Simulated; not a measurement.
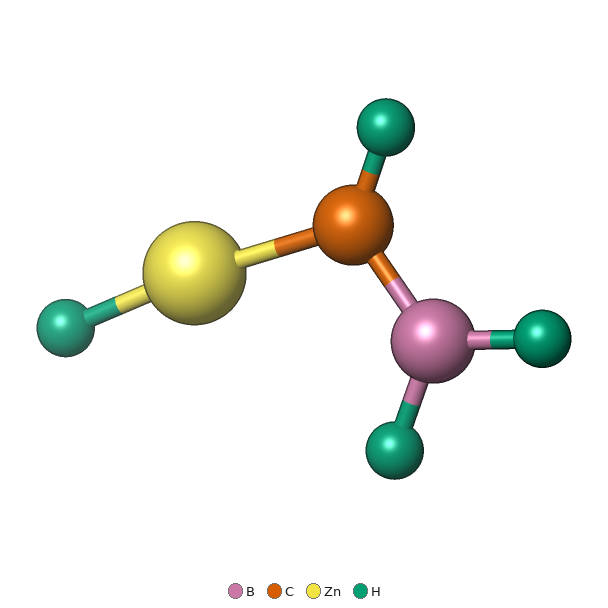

Charge −1, singlet. The computed structure is the end point of a PBE0-D4/def2-TZVPD optimisation. No frequency run is at hand to confirm it as a minimum. Properties computed with RKS PBE-D4/def2-TZVPPD.

What does the calculation give?

The species is CH4BZn(-).
- dispersion correction: −13.6 kJ/mol

Time and hardware: the PBE-D4/def2-TZVPPD run behind this (7 atoms in its input) took 4.4 s (wall time) on 2 threads of Intel Xeon Platinum 8259CL. The host was shared, and the program was a development build.
